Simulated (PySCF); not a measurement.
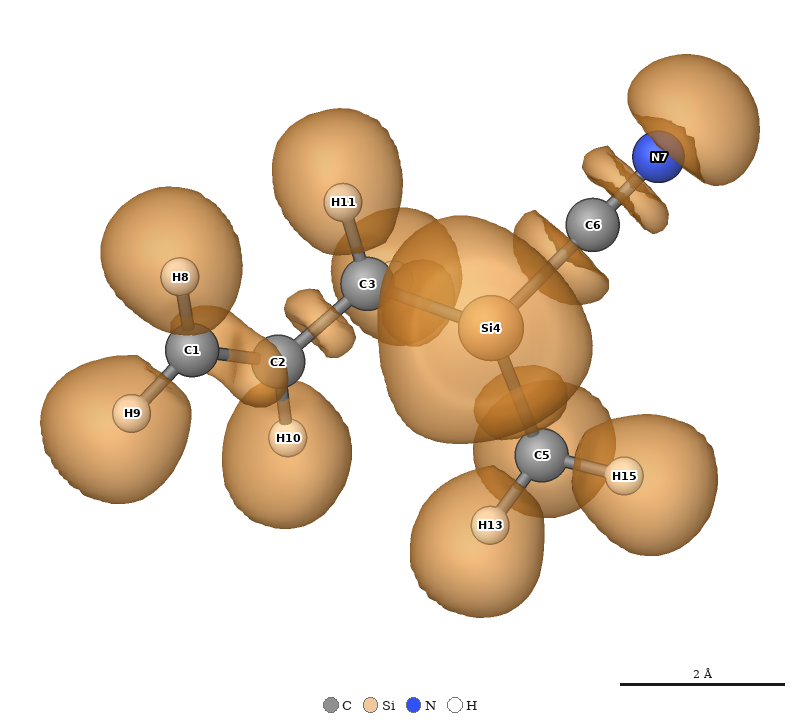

C$_{5}$H$_{8}$NSi (charge −1). Isosurface of the electron localisation function at 0.8 (orange), seen across its widest extent. Core shells and regions of very low density are left out.

Geometry: GFN2-xTB.

These are results of PBE0/pcSseg-1, SCF density, gas phase, non-relativistic (PySCF), not measurements.

Input file:

```
{"job": {"kind": "nmr", "xc": "PBE0", "basis": "pcSseg-1"}, "charge": -1, "multiplicity": 1}
C     -2.691838    -0.070952     0.470986
C     -1.546770    -0.301244    -0.163911
C     -0.481675     0.669893    -0.393218
Si     0.912757     0.460824     0.977801
C      1.700998    -1.213332     0.447254
C      2.163541     1.665638     0.312205
N      2.928861     2.536118     0.239226
H     -2.944419     0.914623     0.830753
H     -3.411685    -0.851261     0.671407
H     -1.330840    -1.315356    -0.492039
H     -0.857576     1.692617    -0.318628
H     -0.043101     0.529033    -1.386215
H      1.081077    -2.044875     0.787701
H      1.837036    -1.330107    -0.632416
H      2.679218    -1.333630     0.914940
```

Command:

```sh
OMP_NUM_THREADS=1 python probes_run.py task.json out
```

Q: What do the ELF domains correspond to?

A: At this value the surface marks out two regions between bonded C–C atoms (shared pairs), one region between bonded C–N atoms (shared pairs), three regions between bonded C–Si atoms (shared pairs), eight regions around hydrogen nuclei, one lobe on N, pointing away from the bonds (lone pairs) and one lobe on Si, pointing away from the bonds (lone pairs).

Values along some short contacts:
C–N (1.16 Å): the ELF peaks at about 0.85 between the atoms (a short, multiple covalent bond). C–C (1.33 Å): the ELF peaks at about 0.95 between the atoms; a multiple bond.

Run time: the PBE0/pcSseg-1 NMR shielding run behind this (15 atoms in its input) needed 46 s of wall time on one thread of Intel Xeon, with a peak memory of 0.81 GiB. The host was shared with other jobs, which can slow a run.
